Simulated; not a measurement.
Single-point calculation of PtSe2

- system: PtSe2 (slab, 3 atoms in the cell)
- method: DFT PBE+D3(BJ), scalar-relativistic, plane waves, PAW, PAW set soft_1, no spin polarisation

Figures and captions count atoms from 1; the log counts them from 0 in places.

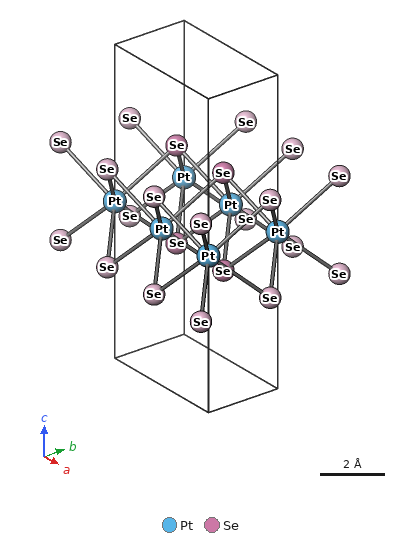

*The input geometry (ball-and-stick view of the 2 × 1 repeat of the cell, with the vacuum cut short, seen slightly off an axis; neighbours outside the cell are drawn fainter). An atom can appear more than once, as a periodic image.*

Near neighbours in the periodic cell (some may lie outside the picture): Pt has 6 Se at 2.64 Å; Se has 3 Pt at 2.64 Å.

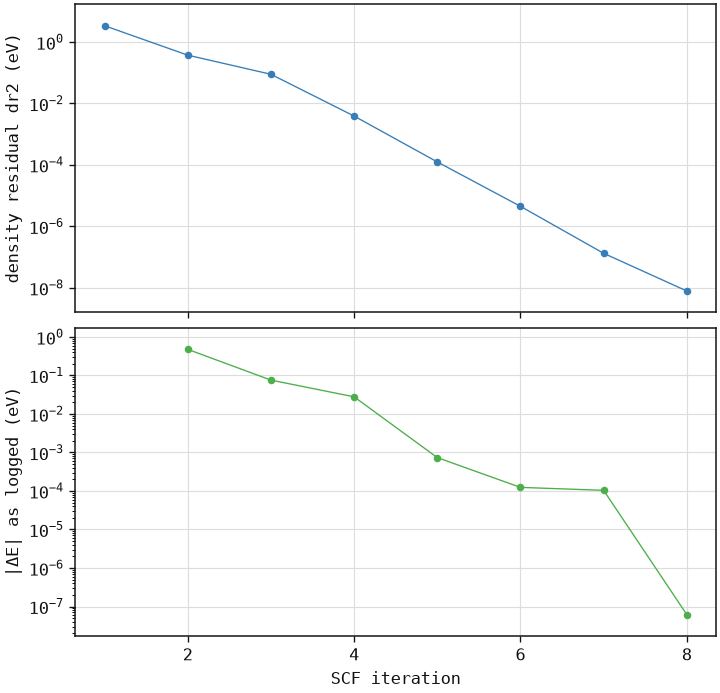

*Convergence of the self-consistent field: density residual dr2 and size of the energy change against the SCF iteration.*

The residual falls at every step.

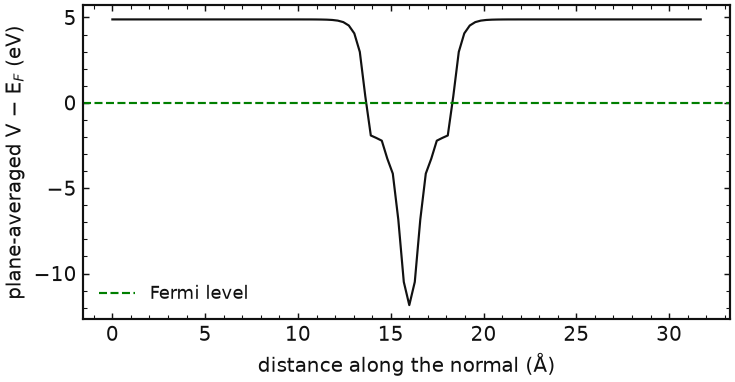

*Plane average of the electrostatic potential energy of an electron across the cell, from the Fermi level.*

The vacuum level lies 4.89 eV above the Fermi level.

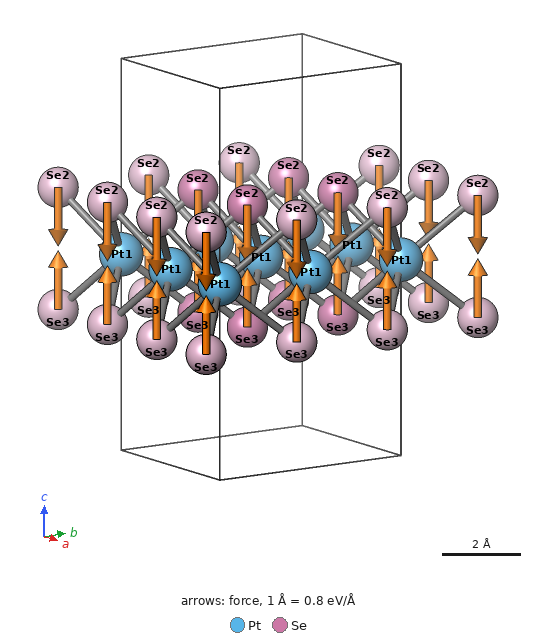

*Forces on the atoms as orange arrows (ball-and-stick view of the 2 × 2 repeat of the cell, with the vacuum cut short, seen slightly off an axis; neighbours outside the cell are drawn fainter; atoms are numbered from 1 in the order of the input).*

The largest act on Se2, Se3 (1.24 eV/Å). The geometry is not a stationary point of this energy.

The input that produced these results follows, with the program's output.

### Input file
```yaml
crystal:
  lattice:
    - [3.661, 0.0, 0.0]
    - [-1.8305, 3.1705190033, 0.0]
    - [0.0, 0.0, 32.0]
  atoms:
    - { symbol: Pt, position: [0.0, 0.0, 0.5] }
    - { symbol: Se, position: [0.3333333333, 0.6666666667, 0.549546875] }
    - { symbol: Se, position: [0.3333333333, 0.6666666667, 0.450453125] }
  periodic: [true, true, false]
basis:
  ecutwfc: 420
kpoints:
  mp_grid: { grid: [15, 15, 1] }
hamiltonian:
  xc: pbe
  pseudopotentials: { kind: paw, paw: { folder: soft_1 } }
  dispersion: d3bj
scf:
  occupations: { method: gaussian, width: 0.1 }
output:
  forces: true
  stress: true
  eigenvalues: true
```

Run as:
```bash
dft run input.yaml --threads 1 --pin off --max-ram 3072MiB --backend cpu --events-out ev --progress --plain --runs-dir out
```

### Log
```
Engine: dft, x86_64-unknown-linux-gnu
Pseudopotentials: kind: paw
Pseudopotential: Pt, paw, valence charge 18, recommended cutoff 420 eV (normal), [file]
Pseudopotential: Se, paw, valence charge 16, recommended cutoff 420 eV (normal), [file]
Functional definition: PBE
  parameter kappa = 0.804
  parameter beta = 0.06672455060314922
  exchange = pbe_x(kappa = kappa, mu = beta*pi^2/3)
  correlation = pbe_c(beta = beta)
Crystal: 3 atoms, lattice volume = 371.433 Å³
Basis set: ecut = 420 eV, 7211 PW (Γ), exchange–correlation on 50×50×432 points (8 copies of the dense FFT grid, shifted against one another)
Bands: 30, of which v1, the nominal top of the filled ones, is band 25 counted from 1 (24 counted from 0)
Symmetry: 12 space group operations
Space group: P-6m2 (ITA 187), of the structure as read, at distance tolerance 7.2e-5 Å
k-points: 27 of 225 (time reversal used)
Non-local potential: Pt, projectors of the file, l = 0: 3, l = 1: 2, l = 2: 2, l = 3: 1
Non-local potential: Se, projectors of the file, l = 0: 2, l = 1: 2, l = 2: 3, l = 3: 1
PAW form: soft (Blöchl's): semilocal exchange-correlation on the pseudo side does not see the compensation charge
PAW one-centre angular grid: Pt, 590 points (default); XC on 64 Gauss nodes
PAW one-centre angular grid: Se, 590 points (default); XC on 64 Gauss nodes
Initial density: superposition of atomic densities (neutral atoms: chi_scale 0, normalization atom)
Initial wavefunctions: pseudopotential atomic-orbital guess
Functional: x = pbe(κ = 0.804, μ = 0.2195149727645171), c = pbe(β = 0.06672455060314922)
SCF iter   1: F=—  HF=-23464.008546 eV  |F-HF|=—  |Δ(HF+E_count)|=         —  Δρ=2.84e-2  dr2=3.40e0  ethr=3.10e-3  ⟨swp⟩=11.7  Hψ=4561  notcnv=0
preconditioner: auto → LDOS  [metal: Δε(μ)=0.035 eV  Ē_g=8.365 eV  σ=0.100 eV  W_gap=0.19  n_scr=18 (ndim 8)  ℏωp=9.0 eV  f_vac=0.782  D(μ)=2.46/eV (n_scr^D=10)  β→1.0]
SCF iter   2: F=—  HF=-23463.531849 eV  |F-HF|=—  |Δ(HF+E_count)|=   4.77e-1  Δρ=8.48e-3  dr2=3.74e-1  ethr=3.10e-3  ⟨swp⟩=3.2  Hψ=2139  notcnv=0  defer=12
SCF iter   3: F=—  HF=-23463.456094 eV  |F-HF|=—  |Δ(HF+E_count)|=   7.58e-2  Δρ=3.86e-3  dr2=8.92e-2  ethr=7.48e-4  ⟨swp⟩=3.6  Hψ=2049  notcnv=0  defer=16
SCF iter   4: F=—  HF=-23463.428214 eV  |F-HF|=—  |Δ(HF+E_count)|=   2.79e-2  Δρ=1.06e-3  dr2=3.89e-3  ethr=1.78e-4  ⟨swp⟩=3.1  Hψ=1747  notcnv=0  defer=12
SCF iter   5: F=—  HF=-23463.427478 eV  |F-HF|=—  |Δ(HF+E_count)|=   7.37e-4  Δρ=1.86e-4  dr2=1.25e-4  ethr=7.79e-6  ⟨swp⟩=3.1  Hψ=1733  notcnv=0  defer=12
SCF iter   6: F=—  HF=-23463.427601 eV  |F-HF|=—  |Δ(HF+E_count)|=   1.24e-4  Δρ=3.61e-5  dr2=4.47e-6  ethr=2.49e-7  ⟨swp⟩=3.3  Hψ=1840  notcnv=0  defer=12
SCF iter   7: F=—  HF=-23463.427705 eV  |F-HF|=—  |Δ(HF+E_count)|=   1.04e-4  Δρ=4.66e-6  dr2=1.32e-7  ethr=8.94e-9  ⟨swp⟩=3.0  Hψ=1693  notcnv=0  defer=12
SCF iter   8: F=-23463.427705 eV  HF=-23463.427705 eV  |F-HF|=8.77e-8  |Δ(HF+E_count)|=   6.15e-8  Δρ=1.37e-6  dr2=7.82e-9  ethr=2.00e-10  ⟨swp⟩=15.4  Hψ=4775  notcnv=0
SCF 1 converged in 8 iterations: F = -23463.427705 eV  dr2 = 7.82e-9
  greatest PAW one-centre occupation: 1.000 electrons in one spin orbital (limit 2), on the Pt atom at site 0 (counted from 0), in its partial waves of l = 0
SCF converged after 8 iterations
Free energy (F): -23463.427705 eV
Harris-Foulkes:  -23463.427705 eV  (|F-HF|=8.77e-8)
Internal energy: -23463.419362 eV  (E = F + TS)
E sigma→0 (E₀):  -23463.423534 eV
Entropy (-TS):   -0.008343 eV (-2.781 meV/atom)
Fermi energy:    -4.885735 eV
--- Per-component energies (eV) ---
  E_band       = -1837.051019
  E_kinetic    = 810.635313
  E_local      = -132888.624763  (includes V_loc(G=0)·N_el)
  E_nonlocal   = -502.776482
  E_hartree    = 65943.306739
  E_xc         = -398.414946
  E_vxc        = -446.584692  (∫ρ·V_xc dr)
  E_paw        = -13745.208732  (= ΣΔE_a)
  E_vpaw       = -696.320935  (= ΣTr[D̂ρ^β])
  E_aug_tail   = 0.000383  (compensation charges beyond the density's cutoff)
  E_ewald      = 57318.533054
  E_disp       = -0.869928  (pairwise vdW)
  E_smearing   = -0.008343  (= −TS)
  E_closure    = 0.000000  (closes the sum)
  Σ components = -23463.427705   (vs F -23463.427705, Δ=0.00e0)
--- Forces (eV/Å), atoms counted from 1 ---
  atom   1  Pt     0.00000000    -0.00000000     0.00000000
  atom   2  Se     0.00000000     0.00000000    -1.23647515
  atom   3  Se    -0.00000000    -0.00000000     1.23647515
  max |Σ_I F_I| component: 1.85e-16 eV/Å
--- 2D stress c σ (N/m, compression-positive) ---
       -5.002553       0.000000       0.000000
        0.000000      -5.002553       0.000000
        0.000000       0.000000       0.000000
  P = ½ c Tr σ = -5.0026 N/m
--- Band table (eV; the first three rows and the last of 27) ---
  k-point 0: bands = ["-103.5255", "-57.9284", "-57.5357", "-57.5357", "-53.2685", "-53.2685", "-53.2680", "-53.2680", "-53.2530", "-53.2530", "-53.2527", "-53.2527", "-53.2494", "-53.2460", "-19.2138", "-18.1085", "-10.6736", "-8.9872", "-8.9872", "-8.5966", "-8.5966", "-7.3339", "-6.5389", "-4.2780", "-4.2780", "-4.1272", "-4.1272", "-2.1772", "-0.4456", "-0.2970"]
  k-point 1: bands = ["-103.5254", "-57.9283", "-57.5362", "-57.5358", "-53.2685", "-53.2685", "-53.2681", "-53.2680", "-53.2531", "-53.2530", "-53.2527", "-53.2527", "-53.2494", "-53.2460", "-19.1762", "-18.0885", "-10.6229", "-9.0628", "-8.9486", "-8.6519", "-8.6353", "-7.3726", "-6.4734", "-4.4710", "-4.3536", "-4.2450", "-4.2127", "-1.9028 (-1.9028°)", "-0.3627", "-0.2268"]
  k-point 2: bands = ["-103.5254", "-57.9282", "-57.5377", "-57.5362", "-53.2684", "-53.2683", "-53.2681", "-53.2679", "-53.2531", "-53.2530", "-53.2527", "-53.2527", "-53.2493", "-53.2459", "-19.0676", "-18.0309", "-10.4785", "-9.2725", "-8.8350", "-8.7946", "-8.7405", "-7.4874", "-6.3533", "-4.8638", "-4.7890", "-4.4470", "-4.1573", "-1.3540 (-1.3540°)", "-0.1468", "-0.0337"]
  k-point 26: bands = ["-103.5252", "-57.9273", "-57.5444", "-57.5440", "-53.2680", "-53.2679", "-53.2678", "-53.2674", "-53.2537", "-53.2529", "-53.2528", "-53.2523", "-53.2488", "-53.2455", "-18.0459", "-17.5095", "-10.3282", "-10.3129", "-9.2841", "-9.0119", "-8.2185", "-8.1352", "-7.4929", "-7.3050", "-5.3839", "-4.5747", "-3.8932", "-0.8387", "0.1340", "2.9920"]
  ° read free of the cell's end (the report's vacuum.weakly_bound_levels)
```

### Summary

```csv
quantity,value
outcome,converged
electrons treated,50
free energy,−23463.4277 eV
"work function, top face",4.89 eV
"work function, bottom face",4.89 eV
Fermi energy,−4.886 eV
gap on the k-point mesh,none (metallic)
work function (upper face),4.89 eV
largest force (length of the vector),1.236 eV/Å
hardware,"1 thread of AMD EPYC (Zen 2), 16 GiB of memory available, shared host"
wall time,22 s
peak memory,0.66 GiB
```

Spin–orbit coupling is left out, which matters for Pt.
